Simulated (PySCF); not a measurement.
# C₂H₈AlNO: core binding energies at several levels of theory, part 2 of 4

PySCF 2.14.0. Atoms count from 0. The steps go on from the part before.

## Step 5: Core-electron binding energies: PBE0, X2C

What the job is given:

```
{"job": {"kind": "xps", "xc": "PBE0"}, "charge": 0, "multiplicity": 1}
C     -2.639573    -0.374674    -0.480254
N     -1.198617    -0.445260    -0.483553
Al    -0.065671     0.566551     0.431934
O      1.578198     0.298862     0.268355
C      2.940388     0.147693     0.210250
H     -2.978794     0.434940     0.186312
H     -3.064134    -0.159927    -1.479205
H     -3.117884    -1.303923    -0.116742
H     -0.848686    -1.180634    -1.089500
H     -0.636999     1.695121     1.378204
H      3.466680     1.114018     0.324083
H      3.261198    -0.290218    -0.753600
H      3.309474    -0.520793     1.010564
```

With the program's defaults for keys left out, this is: delta-SCF UKS PBE0, pcX-2 on the ionised atom, pcseg-1 elsewhere, spin-free X2C.

What it wrote:

```text
ground state, core basis on atom 0 (C), 145 functions
  cycle   1  E = -453.49291905  |g| = 7.33e-01
  cycle   2  E = -453.30552827  |g| = 1.21e+00
  cycle   3  E = -453.59999119  |g| = 8.18e-02
  cycle   4  E = -453.60070230  |g| = 5.72e-02
  cycle   5  E = -453.60141865  |g| = 1.05e-02
  cycle   6  E = -453.60143952  |g| = 2.97e-03
  cycle   7  E = -453.60144207  |g| = 3.85e-04
  E(ground) = -453.60167375 Eh
hole in C 1s of atom 0
  cycle   1  E = -442.36593355  |g| = 1.51e+00
  cycle   2  E = -441.91951592  |g| = 1.65e+00
  cycle   3  E = -442.87527506  |g| = 2.92e-01
  cycle   4  E = -442.89734993  |g| = 1.87e-01
  cycle   5  E = -442.91024076  |g| = 3.73e-02
  cycle   6  E = -442.91080303  |g| = 4.57e-03
  cycle   7  E = -442.91081706  |g| = 2.58e-03
  cycle   8  E = -442.91082162  |g| = 1.31e-03
  cycle   9  E = -442.91082415  |g| = 4.71e-04
  E(ion) = -442.91108439 Eh   <S^2> = 0.7635   hole on atom = 1.000   binding energy = 290.906 eV
ground state, core basis on atom 1 (N), 145 functions
  cycle   1  E = -453.61610805  |g| = 7.35e-02
  cycle   2  E = -453.61607046  |g| = 2.50e-02
  cycle   3  E = -453.61602983  |g| = 2.89e-02
  cycle   4  E = -453.61619542  |g| = 2.59e-03
  cycle   5  E = -453.61619848  |g| = 3.97e-04
  E(ground) = -453.61623807 Eh
hole in N 1s of atom 1
  cycle   1  E = -438.08586660  |g| = 1.87e+00
  cycle   2  E = -437.70841147  |g| = 1.91e+00
  cycle   3  E = -438.76514067  |g| = 2.85e-01
  cycle   4  E = -438.78476845  |g| = 1.46e-01
  cycle   5  E = -438.79252615  |g| = 3.67e-02
  cycle   6  E = -438.79302217  |g| = 5.62e-03
  cycle   7  E = -438.79303894  |g| = 2.20e-03
  cycle   8  E = -438.79304112  |g| = 6.34e-04
  cycle   9  E = -438.79304169  |g| = 1.74e-04
  E(ion) = -438.79317787 Eh   <S^2> = 0.7609   hole on atom = 1.000   binding energy = 403.356 eV
ground state, core basis on atom 2 (Al), 156 functions
  cycle   1  E = -453.65327986  |g| = 1.79e-01
  cycle   2  E = -453.65335091  |g| = 3.49e-02
  cycle   3  E = -453.65328497  |g| = 3.55e-02
  cycle   4  E = -453.65352740  |g| = 8.28e-03
  cycle   5  E = -453.65354090  |g| = 8.59e-04
  cycle   6  E = -453.65353987  |g| = 1.41e-04
  E(ground) = -453.65358882 Eh
hole in Al 1s of atom 2
  cycle   1  E = -395.14310984  |g| = 4.02e+00
  cycle   2  E = -395.58119415  |g| = 1.79e+00
  cycle   3  E = -395.97125657  |g| = 6.10e-01
  cycle   4  E = -396.09923224  |g| = 3.36e-01
  cycle   5  E = -396.14853846  |g| = 6.45e-02
  cycle   6  E = -396.15029309  |g| = 2.71e-02
  cycle   7  E = -396.15056376  |g| = 9.92e-03
  cycle   8  E = -396.15060335  |g| = 2.01e-03
  cycle   9  E = -396.15060554  |g| = 3.22e-04
  E(ion) = -396.15061262 Eh   <S^2> = 0.7521   hole on atom = 1.000   binding energy = 1564.736 eV
hole in Al 2p of atom 2
  cycle   1  E = -450.44171675  |g| = 1.08e+00
  cycle   2  E = -450.50691715  |g| = 7.90e-01
  cycle   3  E = -450.67585881  |g| = 2.66e-01
  cycle   4  E = -450.70755233  |g| = 7.79e-02
  cycle   5  E = -450.70990268  |g| = 2.51e-02
  cycle   6  E = -450.71017607  |g| = 9.96e-03
  cycle   7  E = -450.71022119  |g| = 2.72e-03
  cycle   8  E = -450.71022486  |g| = 9.58e-04
  cycle   9  E = -450.71022796  |g| = 4.14e-04
  E(ion) = -450.71023252 Eh   <S^2> = 0.7564   hole on atom = 1.003   binding energy = 80.093 eV
  2p3/2 = 79.837 eV   2p1/2 = 80.277 eV
ground state, core basis on atom 3 (O), 145 functions
  cycle   1  E = -453.63476164  |g| = 9.10e-02
  cycle   2  E = -453.63461008  |g| = 3.90e-02
  cycle   3  E = -453.63451823  |g| = 4.53e-02
  cycle   4  E = -453.63489742  |g| = 1.00e-03
  cycle   5  E = -453.63489691  |g| = 2.13e-04
  E(ground) = -453.63457696 Eh
hole in O 1s of atom 3
  cycle   1  E = -433.09035115  |g| = 2.24e+00
  cycle   2  E = -432.91463602  |g| = 2.02e+00
  cycle   3  E = -433.88910527  |g| = 2.87e-01
  cycle   4  E = -433.90124209  |g| = 1.68e-01
  cycle   5  E = -433.91411345  |g| = 3.13e-02
  cycle   6  E = -433.91450836  |g| = 5.73e-03
  cycle   7  E = -433.91452279  |g| = 1.75e-03
  cycle   8  E = -433.91452509  |g| = 4.24e-04
  E(ion) = -433.91393184 Eh   <S^2> = 0.7577   hole on atom = 1.000   binding energy = 536.626 eV
ground state, core basis on atom 4 (C), 145 functions
  cycle   1  E = -453.60143976  |g| = 7.96e-02
  cycle   2  E = -453.60063559  |g| = 8.70e-02
  cycle   3  E = -453.60190780  |g| = 2.17e-02
  cycle   4  E = -453.60198985  |g| = 5.16e-03
  cycle   5  E = -453.60199682  |g| = 6.67e-04
  cycle   6  E = -453.60199674  |g| = 2.16e-04
  E(ground) = -453.60213975 Eh
hole in C 1s of atom 4
  cycle   1  E = -442.34251453  |g| = 1.50e+00
  cycle   2  E = -439.89257240  |g| = 2.31e+00
  cycle   3  E = -442.43253326  |g| = 9.91e-01
  cycle   4  E = -442.83385604  |g| = 3.32e-01
  cycle   5  E = -442.87510226  |g| = 1.15e-01
  cycle   6  E = -442.87932021  |g| = 5.17e-02
  cycle   7  E = -442.88041649  |g| = 1.43e-02
  cycle   8  E = -442.88051376  |g| = 2.59e-03
  cycle   9  E = -442.88051746  |g| = 1.09e-03
  cycle  10  E = -442.88051944  |g| = 5.15e-04
  cycle  11  E = -442.88051912  |g| = 1.33e-04
  E(ion) = -442.88059517 Eh   <S^2> = 0.7637   hole on atom = 1.000   binding energy = 291.748 eV
```

Run time: 39 s. Hardware: 1 thread of Arm Neoverse V2, shared host; peak memory 0.63 GiB.

The holes in one table. −ε is the ground-state orbital energy:

```csv
hole,stands for,environment,ΔSCF (eV; 2p as the shell's mean),−ε (eV),⟨S²⟩
C1s on C0,C0,methyl carbon bonded to N,290.91,278.8,0.764
N1s on N1,N1,"nitrogen bonded to C, Al, H",403.36,390.7,0.761
Al1s on Al2,Al2,"aluminium bonded to N, O, H",1564.74,1530.2,0.752
Al2p on Al2,Al2,"aluminium bonded to N, O, H",79.98,73.0,0.756
O1s on O3,O3,"oxygen bonded to C, Al",536.63,522.2,0.758
C1s on C4,C4,methyl carbon bonded to O,291.75,279.4,0.764
```

With the spin-orbit splitting: Al2 2p3/2 79.84, 2p1/2 80.28 eV. The table gives each 2p level as the mean over the whole 2p shell (two parts 2p3/2, one part 2p1/2), which differs a little from the single hole in the log.

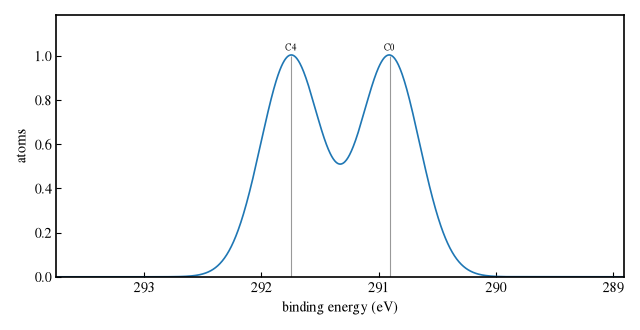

The C1s photoelectron lines, weighted by the number of atoms. Lines are broadened to a width of 0.60 eV (Gaussian).

## Step 6: Core-electron binding energies: PBE, X2C

Settings changed since step 5:

```diff
@@ -1,2 +1,2 @@
-{"job": {"kind": "xps", "xc": "PBE0"}, "charge": 0, "multiplicity": 1}
+{"job": {"kind": "xps", "xc": "PBE"}, "charge": 0, "multiplicity": 1}
 C     -2.639573    -0.374674    -0.480254
```

Level: delta-SCF UKS PBE, pcX-2 on the ionised atom, pcseg-1 elsewhere, spin-free X2C.

What it wrote:

```text
ground state, core basis on atom 0 (C), 145 functions
  cycle   1  E = -453.39188318  |g| = 8.95e-01
  cycle   2  E = -452.54763539  |g| = 2.14e+00
  cycle   3  E = -453.54953381  |g| = 2.43e-01
  cycle   4  E = -453.55696637  |g| = 1.76e-01
  cycle   5  E = -453.56355559  |g| = 4.44e-02
  cycle   6  E = -453.56401651  |g| = 1.46e-02
  cycle   7  E = -453.56406274  |g| = 2.20e-03
  cycle   8  E = -453.56406249  |g| = 5.09e-04
  cycle   9  E = -453.56406365  |g| = 8.16e-05
  E(ground) = -453.56433390 Eh
hole in C 1s of atom 0
  cycle   1  E = -442.33982066  |g| = 1.52e+00
  cycle   2  E = -435.43605083  |g| = 3.28e+00
  cycle   3  E = -442.00929088  |g| = 1.31e+00
  cycle   4  E = -442.78631409  |g| = 4.87e-01
  cycle   5  E = -442.84309017  |g| = 3.17e-01
  cycle   6  E = -442.88197905  |g| = 1.10e-01
  cycle   7  E = -442.88702037  |g| = 2.76e-02
  cycle   8  E = -442.88731634  |g| = 8.42e-03
  cycle   9  E = -442.88734538  |g| = 3.07e-03
  cycle  10  E = -442.88735097  |g| = 5.05e-04
  cycle  11  E = -442.88735041  |g| = 1.38e-04
  E(ion) = -442.88764560 Eh   <S^2> = 0.7610   hole on atom = 1.000   binding energy = 290.527 eV
ground state, core basis on atom 1 (N), 145 functions
  cycle   1  E = -453.57820767  |g| = 9.16e-02
  cycle   2  E = -453.57786817  |g| = 4.61e-02
  cycle   3  E = -453.57731966  |g| = 6.85e-02
  cycle   4  E = -453.57830764  |g| = 6.02e-03
  cycle   5  E = -453.57831600  |g| = 1.51e-03
  cycle   6  E = -453.57831774  |g| = 3.56e-04
  E(ground) = -453.57830627 Eh
hole in N 1s of atom 1
  cycle   1  E = -438.05646945  |g| = 1.89e+00
  cycle   2  E = -435.82772828  |g| = 2.74e+00
  cycle   3  E = -438.51193219  |g| = 7.58e-01
  cycle   4  E = -438.52213563  |g| = 7.80e-01
  cycle   5  E = -438.75691552  |g| = 1.44e-01
  cycle   6  E = -438.76508731  |g| = 4.27e-02
  cycle   7  E = -438.76576404  |g| = 1.64e-02
  cycle   8  E = -438.76590248  |g| = 1.72e-03
  cycle   9  E = -438.76590377  |g| = 4.87e-04
  E(ion) = -438.76602156 Eh   <S^2> = 0.7588   hole on atom = 1.000   binding energy = 403.063 eV
ground state, core basis on atom 2 (Al), 156 functions
  cycle   1  E = -453.61553482  |g| = 2.29e-01
  cycle   2  E = -453.61547255  |g| = 5.42e-02
  cycle   3  E = -453.61502192  |g| = 6.48e-02
  cycle   4  E = -453.61577835  |g| = 2.50e-02
  cycle   5  E = -453.61591073  |g| = 2.98e-03
  cycle   6  E = -453.61591421  |g| = 5.46e-04
  cycle   7  E = -453.61591281  |g| = 2.81e-04
  E(ground) = -453.61594274 Eh
hole in Al 1s of atom 2
  cycle   1  E = -395.13306226  |g| = 4.04e+00
  cycle   2  E = -394.91140230  |g| = 2.30e+00
  cycle   3  E = -395.60069164  |g| = 9.98e-01
  cycle   4  E = -395.99948785  |g| = 5.74e-01
  cycle   5  E = -396.13147313  |g| = 2.00e-01
  cycle   6  E = -396.14588229  |g| = 1.24e-01
  cycle   7  E = -396.15214264  |g| = 3.91e-02
  cycle   8  E = -396.15272175  |g| = 1.17e-02
  cycle   9  E = -396.15278649  |g| = 1.76e-03
  cycle  10  E = -396.15278871  |g| = 3.39e-04
  E(ion) = -396.15277391 Eh   <S^2> = 0.7517   hole on atom = 1.000   binding energy = 1563.652 eV
hole in Al 2p of atom 2
  cycle   1  E = -450.40986377  |g| = 1.08e+00
  cycle   2  E = -450.12775708  |g| = 1.16e+00
  cycle   3  E = -450.54576373  |g| = 5.04e-01
  cycle   4  E = -450.67330637  |g| = 1.56e-01
  cycle   5  E = -450.68173471  |g| = 7.33e-02
  cycle   6  E = -450.68325164  |g| = 5.01e-02
  cycle   7  E = -450.68444860  |g| = 1.04e-02
  cycle   8  E = -450.68449587  |g| = 2.74e-03
  cycle   9  E = -450.68450020  |g| = 5.59e-04
  cycle  10  E = -450.68450051  |g| = 1.22e-04
  E(ion) = -450.68448201 Eh   <S^2> = 0.7549   hole on atom = 1.003   binding energy = 79.769 eV
  2p3/2 = 79.495 eV   2p1/2 = 79.948 eV
ground state, core basis on atom 3 (O), 145 functions
  cycle   1  E = -453.59651189  |g| = 1.15e-01
  cycle   2  E = -453.59562047  |g| = 7.47e-02
  cycle   3  E = -453.59487301  |g| = 9.69e-02
  cycle   4  E = -453.59677103  |g| = 3.97e-03
  cycle   5  E = -453.59677653  |g| = 8.62e-04
  cycle   6  E = -453.59677713  |g| = 5.37e-04
  cycle   7  E = -453.59677668  |g| = 6.72e-05
  E(ground) = -453.59633545 Eh
hole in O 1s of atom 3
  cycle   1  E = -433.05836393  |g| = 2.26e+00
  cycle   2  E = -430.25118469  |g| = 2.91e+00
  cycle   3  E = -433.18457756  |g| = 1.18e+00
  cycle   4  E = -433.79709879  |g| = 4.59e-01
  cycle   5  E = -433.84310950  |g| = 3.00e-01
  cycle   6  E = -433.88252433  |g| = 8.44e-02
  cycle   7  E = -433.88564342  |g| = 9.03e-03
  cycle   8  E = -433.88567607  |g| = 2.33e-03
  cycle   9  E = -433.88568053  |g| = 5.99e-04
  cycle  10  E = -433.88568004  |g| = 2.16e-04
  E(ion) = -433.88489283 Eh   <S^2> = 0.7562   hole on atom = 1.000   binding energy = 536.376 eV
ground state, core basis on atom 4 (C), 145 functions
  cycle   1  E = -453.56387863  |g| = 9.25e-02
  cycle   2  E = -453.56162019  |g| = 1.26e-01
  cycle   3  E = -453.56415896  |g| = 4.26e-02
  cycle   4  E = -453.56445506  |g| = 1.52e-02
  cycle   5  E = -453.56450899  |g| = 2.58e-03
  cycle   6  E = -453.56451141  |g| = 7.78e-04
  cycle   7  E = -453.56451066  |g| = 3.68e-05
  E(ground) = -453.56464905 Eh
hole in C 1s of atom 4
  cycle   1  E = -442.31785206  |g| = 1.51e+00
  cycle   2  E = -439.25544055  |g| = 2.63e+00
  cycle   3  E = -442.13789710  |g| = 1.26e+00
  cycle   4  E = -442.77911541  |g| = 4.56e-01
  cycle   5  E = -442.84414964  |g| = 1.94e-01
  cycle   6  E = -442.85163549  |g| = 1.22e-01
  cycle   7  E = -442.85827522  |g| = 2.01e-02
  cycle   8  E = -442.85849228  |g| = 3.94e-03
  cycle   9  E = -442.85849999  |g| = 1.51e-03
  cycle  10  E = -442.85850133  |g| = 3.70e-04
  E(ion) = -442.85856605 Eh   <S^2> = 0.7611   hole on atom = 1.000   binding energy = 291.327 eV
```

Wall time 23 s (1 thread of Arm Neoverse V2, shared host); peak memory 0.52 GiB.

Binding energies by hole, beside the orbital energy of the ground state; the difference holds orbital relaxation and, for a density functional, its self-interaction error:

```csv
hole,stands for,environment,ΔSCF (eV; 2p as the shell's mean),−ε (eV),⟨S²⟩
C1s on C0,C0,methyl carbon bonded to N,290.53,269.5,0.761
N1s on N1,N1,"nitrogen bonded to C, Al, H",403.06,380.0,0.759
Al1s on Al2,Al2,"aluminium bonded to N, O, H",1563.65,1508.9,0.752
Al2p on Al2,Al2,"aluminium bonded to N, O, H",79.65,68.2,0.755
O1s on O3,O3,"oxygen bonded to C, Al",536.38,509.9,0.756
C1s on C4,C4,methyl carbon bonded to O,291.33,270.2,0.761
```

With the spin-orbit splitting: Al2 2p3/2 79.50, 2p1/2 79.95 eV. The table gives each 2p level as the mean over the whole 2p shell (two parts 2p3/2, one part 2p1/2), which differs a little from the single hole in the log.

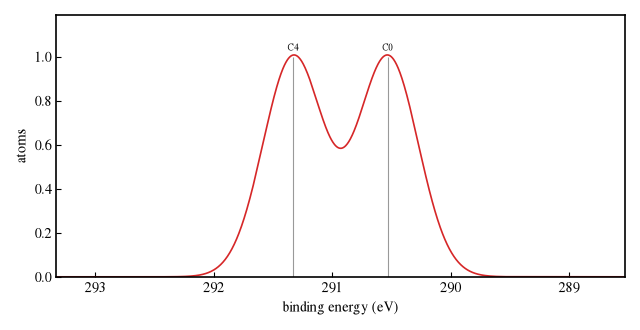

The C1s photoelectron lines, weighted by the number of atoms. Lines are broadened to a width of 0.60 eV (Gaussian).

[end of part 2 of 4]
